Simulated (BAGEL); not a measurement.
# CH4F2Ge (SMILES [CH3][GeH]([F])[F]): HF/6-31G(d) (density fitting with qzvpp-jkfit, spherical functions)

What is the vertical ionisation energy of CH4F2Ge at HF/6-31G* (density fitting with qzvpp-jkfit, spherical functions)? 

Program for the calculation: BAGEL 1.2.2.

3 further runs of the same task are left out: 1 that didn't finish, 2 set aside as unsound or not needed. Runs told in other sessions of the task aren't counted.

### Step 1. The system as given

CH4F2Ge has 8 atoms, charge 0, and is taken as a singlet. As SMILES, `[CH3][GeH]([F])[F]`. Geometry: relaxed at PBE0-D4/def2-TZVP.

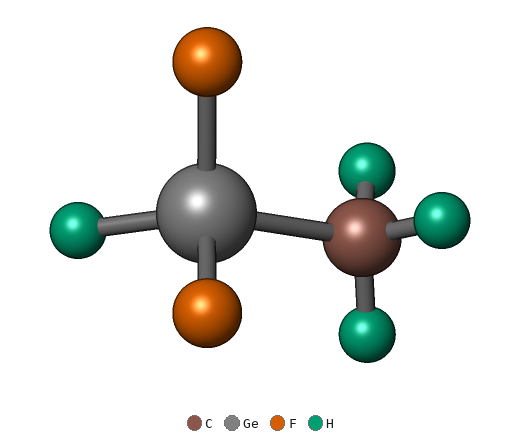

The structure, seen from a chosen angle (carbon brown, germanium grey, fluorine orange, hydrogen teal).

### Step 2. A single-point energy at HF/6-31G(d) (density fitting with qzvpp-jkfit, spherical functions)

File input.json:

```json
{ "bagel" : [

{
  "title" : "molecule",
  "basis" : "6-31gs.json",
  "df_basis" : "qzvpp-jkfit",
  "angstrom" : true,
  "geometry" : [
    { "atom" : "C", "xyz" : [      -0.327500,       0.971500,      -0.228700 ] },
    { "atom" : "Ge", "xyz" : [       0.203500,      -0.811600,       0.254400 ] },
    { "atom" : "F", "xyz" : [       1.873600,      -0.782400,       0.707300 ] },
    { "atom" : "F", "xyz" : [       0.164100,      -1.799000,      -1.166500 ] },
    { "atom" : "H", "xyz" : [      -1.357000,       0.970900,      -0.588000 ] },
    { "atom" : "H", "xyz" : [      -0.248000,       1.632700,       0.634700 ] },
    { "atom" : "H", "xyz" : [       0.329200,       1.333300,      -1.020100 ] },
    { "atom" : "H", "xyz" : [      -0.545800,      -1.572800,       1.351200 ] }
  ]
},

{
  "title" : "hf"
},

{
  "title" : "print",
  "file" : "orbitals.molden",
  "orbitals" : true
}

]}
```

The basis set 6-31G* is read from a file made from the Basis Set Exchange's data (not shown).

Started as:

```console
$ BAGEL_NUM_THREADS=1 BAGEL input.json > input.out
```

The log of the run:

```text
* using 1 threads per process

  ===============================================================
  ===============================================================

  *** Geometry ***

  { "atom" : "C", "xyz" : [     -0.618885,      1.835869,     -0.432180 ] },
  { "atom" : "Ge", "xyz" : [      0.384559,     -1.533702,      0.480746 ] },
  { "atom" : "F", "xyz" : [      3.540591,     -1.478522,      1.336603 ] },
  { "atom" : "F", "xyz" : [      0.310104,     -3.399617,     -2.204366 ] },
  { "atom" : "H", "xyz" : [     -2.564358,      1.834735,     -1.111159 ] },
  { "atom" : "H", "xyz" : [     -0.468652,      3.085356,      1.199409 ] },
  { "atom" : "H", "xyz" : [      0.622098,      2.519572,     -1.927710 ] },
  { "atom" : "H", "xyz" : [     -1.031413,     -2.972161,      2.553398 ] },

  Number of auxiliary basis functions:      567

  Since a DF basis is specified, we compute 2- and 3-index integrals:
    o Being stored without compression. Storage requirement is 0.031 GB

  Number of basis functions:       82
  Number of electrons      :       60

    * METHOD: MOLECULE                             0.38

  *** RHF ***

  === Nuclear Repulsion ===
   318.4522505022

      * DIIS with orbital gradients will be used.

  === RHF iteration (6-31gs.json) ===
      0      -2313.97121827          0.02139453           0.10
      1      -2314.13081030          0.01416629           0.10
      2      -2314.22673615          0.00133556           0.10
      3      -2314.22799027          0.00049668           0.10
      4      -2314.22812417          0.00007549           0.10
      5      -2314.22813092          0.00002810           0.10
      6      -2314.22813150          0.00001221           0.11
      7      -2314.22813165          0.00000179           0.10
      8      -2314.22813166          0.00000060           0.10
      9      -2314.22813166          0.00000021           0.10
     10      -2314.22813166          0.00000004           0.10
     11      -2314.22813166          0.00000002           0.10
     12      -2314.22813166          0.00000000           0.10
    * SCF iteration converged.

    * Permanent dipole moment:
           (    0.971659,    -0.830596,    -0.435923) a.u.

    * METHOD: HF                                   1.62

    * METHOD: PRINT                                0.02

  ===============================================================
```

Run time: 2.2 s. Hardware: 1 thread of Arm Neoverse V1, shared host; peak memory 0.14 GiB.

### Step 3. The doublet cation

File input.json:

```json
{ "bagel" : [

{
  "title" : "molecule",
  "basis" : "6-31gs.json",
  "df_basis" : "qzvpp-jkfit",
  "angstrom" : true,
  "geometry" : [
    { "atom" : "C", "xyz" : [   -0.327500,    0.971500,   -0.228700 ] },
    { "atom" : "Ge", "xyz" : [    0.203500,   -0.811600,    0.254400 ] },
    { "atom" : "F", "xyz" : [    1.873600,   -0.782400,    0.707300 ] },
    { "atom" : "F", "xyz" : [    0.164100,   -1.799000,   -1.166500 ] },
    { "atom" : "H", "xyz" : [   -1.357000,    0.970900,   -0.588000 ] },
    { "atom" : "H", "xyz" : [   -0.248000,    1.632700,    0.634700 ] },
    { "atom" : "H", "xyz" : [    0.329200,    1.333300,   -1.020100 ] },
    { "atom" : "H", "xyz" : [   -0.545800,   -1.572800,    1.351200 ] }
  ]
},
{ "title" : "uhf", "charge" : 1, "nopen" : 1 },
{ "title" : "print", "file" : "orbitals.molden", "orbitals" : true }

]}
```

The basis set 6-31G* is read from a file made from the Basis Set Exchange's data (not shown).

Started as:

```console
$ BAGEL_NUM_THREADS=1 BAGEL input.json > input.out
```

The log of the run:

```text
* using 1 threads per process

  ===============================================================
  ===============================================================

  *** Geometry ***

  { "atom" : "C", "xyz" : [     -0.618885,      1.835869,     -0.432180 ] },
  { "atom" : "Ge", "xyz" : [      0.384559,     -1.533702,      0.480746 ] },
  { "atom" : "F", "xyz" : [      3.540591,     -1.478522,      1.336603 ] },
  { "atom" : "F", "xyz" : [      0.310104,     -3.399617,     -2.204366 ] },
  { "atom" : "H", "xyz" : [     -2.564358,      1.834735,     -1.111159 ] },
  { "atom" : "H", "xyz" : [     -0.468652,      3.085356,      1.199409 ] },
  { "atom" : "H", "xyz" : [      0.622098,      2.519572,     -1.927710 ] },
  { "atom" : "H", "xyz" : [     -1.031413,     -2.972161,      2.553398 ] },

  Number of auxiliary basis functions:      567

  Since a DF basis is specified, we compute 2- and 3-index integrals:
    o Being stored without compression. Storage requirement is 0.031 GB

  Number of basis functions:       82
  Number of electrons      :       60

    * METHOD: MOLECULE                             0.37

  *** Open-shell HF ***

  === Nuclear Repulsion ===
   318.4522505022

      * DIIS with orbital gradients will be used.

  === UHF iteration (6-31gs.json) ===
      0      -2313.49856829          0.04455945           0.20
      1      -2313.64721721          0.03517781           0.19
      2      -2313.72276977          0.02516420           0.20
      3      -2313.79881501          0.00149610           0.20
      4      -2313.80018979          0.00086799           0.20
      5      -2313.80073913          0.00049777           0.19
      6      -2313.80108481          0.00026956           0.19
      7      -2313.80122796          0.00015113           0.20
      8      -2313.80129526          0.00009299           0.20
      9      -2313.80133468          0.00004867           0.21
     10      -2313.80134523          0.00001938           0.20
     11      -2313.80134651          0.00000881           0.20
     12      -2313.80134682          0.00000445           0.20
     13      -2313.80134693          0.00000223           0.20
     14      -2313.80134697          0.00000133           0.19
     15      -2313.80134698          0.00000078           0.20
     16      -2313.80134698          0.00000055           0.20
     17      -2313.80134698          0.00000043           0.19
     18      -2313.80134698          0.00000035           0.19
     19      -2313.80134699          0.00000022           0.20
     20      -2313.80134699          0.00000010           0.20
     21      -2313.80134699          0.00000007           0.20
     22      -2313.80134699          0.00000004           0.19
     23      -2313.80134699          0.00000003           0.19
     24      -2313.80134699          0.00000002           0.19
     25      -2313.80134699          0.00000001           0.20
     26      -2313.80134699          0.00000001           0.20
     27      -2313.80134699          0.00000001           0.20
    * SCF iteration converged.

    * S^2 (UHF) is 0.7796

    * Permanent dipole moment:
           (    1.821229,    -2.070618,    -0.538197) a.u.

    * METHOD: UHF                                  5.80

    * METHOD: PRINT                                0.02

  ===============================================================
```

Run time: 6.3 s. Hardware: 1 thread of Arm Neoverse V1, shared host; peak memory 0.14 GiB.

### Step 4. Results

Level: HF/6-31G* (density fitting with qzvpp-jkfit, spherical functions).

```
                                          quantity           value
                     singlet CH4F2Ge: total energy  -2314.22813 Eh
                    singlet CH4F2Ge: dipole moment          3.43 D
                      singlet CH4F2Ge: HOMO energy       -12.82 eV
                      singlet CH4F2Ge: LUMO energy         4.04 eV
                    singlet CH4F2Ge: HOMO–LUMO gap        16.86 eV
                      doublet cation: total energy  -2313.80135 Eh
                              doublet cation: ⟨S²⟩           0.780
vertical ionisation energy (to the doublet cation)       11.613 eV
```

The vertical ionisation energy comes to 11.61 eV (268 kcal/mol). −ε(HOMO) before ionisation, 12.82 eV, is 1.20 eV above this ionisation energy.
